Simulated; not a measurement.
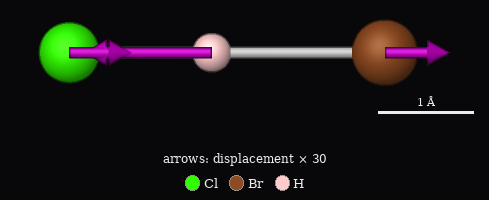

This is a relaxation of HBrCl (charge −1). The starting structure is drawn; purple arrows show the displacements, 30 times their true length. The two geometries are superimposed by the best rigid fit.

The picture is a ball-and-stick view, seen face on.

The calculation used RKS PBE0-D4/def2-TZVPD.

The input:
```yaml
crystal:
  periodic: [false, false, false]
  atoms:
    - {symbol: Cl, position_ang: [0.044102, 0.062849, -1.606070]}
    - {symbol: Br, position_ang: [-0.047040, -0.067036, 1.713178]}
    - {symbol: H, position_ang: [0.002938, 0.004186, -0.107108]}
basis:
  gaussian: {orbitals: def2-TZVPD}
total_charge: -1
hamiltonian: {xc: pbe0, dispersion: d4}
relax: {f_tol: 0.005, max_steps: 200}
```

Command:
```bash
dft run in.yaml --threads 2 --pin off --events-out ev --progress --plain --max-ram 5222MiB
```

> Describe the change and its energy.

After 5 geometry steps the energy has fallen by 1.19 kJ/mol. Largest force component: 0.39 eV/Å at the start, 0.00039 eV/Å at the end. H3 moves most after the best rigid fit: 0.045 Å. By element the largest moves are H 0.045 Å, Br 0.023 Å, Cl 0.022 Å. Among the contacts that change: Br2–H3 1.822 → 1.890 Å, Cl1–H3 1.501 → 1.434 Å.

Time and hardware: the PBE0-D4/def2-TZVPD relaxation behind this (3 atoms in its input) took 11 s on 2 threads of Arm Neoverse V1. The host was shared with other jobs. The program was a development build.
